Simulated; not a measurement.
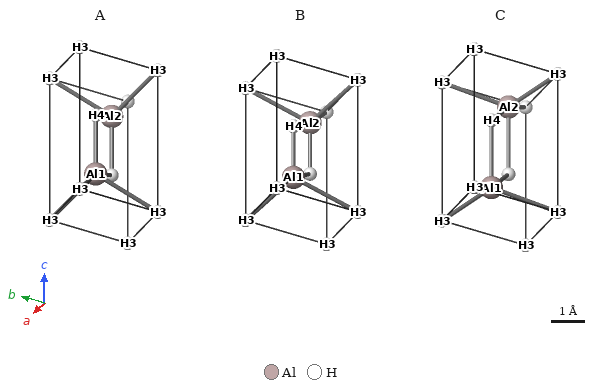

3 geometries from one relaxation of crystalline Al2H3 (a generated structure, set up in P-3m1) (coarse preliminary run), in shuffled order. Style: ball-and-stick. Shown: the cell of the calculation, from a free direction.

Level of theory: DFT PBE, scalar-relativistic, plane waves, PAW. Set-up: plane-wave cutoff 420 eV; k-point mesh 6 × 6 × 4; occupations gaussian; smearing width 0.1 eV; no spin polarisation; cell and atoms relaxed; force threshold 0.04 eV/Å; at most 70 steps.

**Put them in the order of the run, from the start to the converged end.**

C, B, A. They are steps 0, 2, 7, at +1.411 eV per cell of the calculation, +0.298 eV per cell of the calculation relative to the last. After 6 accepted moves (7 points after the start) the energy has fallen by 1.411 eV per cell of the calculation. The largest force component goes from 3.1 to 0.012 eV/Å. Pressure: 5.06 GPa at the start and −0.16 GPa at the end. The SCF was repeated once at an unchanged geometry on a basis and grid sized afresh for the cell, which shifted the energy by 2.5 meV per cell of the calculation at most. The largest moves relative to the cell, 0.43 Å, are those of Al atoms. Largest moves by element: Al 0.43 Å, H 0.10 Å. The drawn cell changes as follows: a = b 3.629 → 3.396 Å (−6.4 %), c 4.382 → 4.493 Å (+2.5 %); the volume changes by −10.2 %. Some distances before and after: Al–Al 2.419 → 2.869 Å, Al–H 2.248 → 2.629 Å, Al–H 2.338 → 2.032 Å, Al–H 2.134 → 1.864 Å. The space group stays P-3m1 (No. 164).

Timing: the PBE cell relaxation behind this (5 atoms in its input) took 7.1 s (wall time) on one thread of Intel Xeon 6975P-C (Granite Rapids), with a peak memory of 0.31 GiB. Launch command: `dft run input.yaml --threads 1 --pin off --max-ram 2560MiB --backend cpu --events-out ev --progress --plain --runs-dir out`. The host was shared with other jobs. The program was a development build.
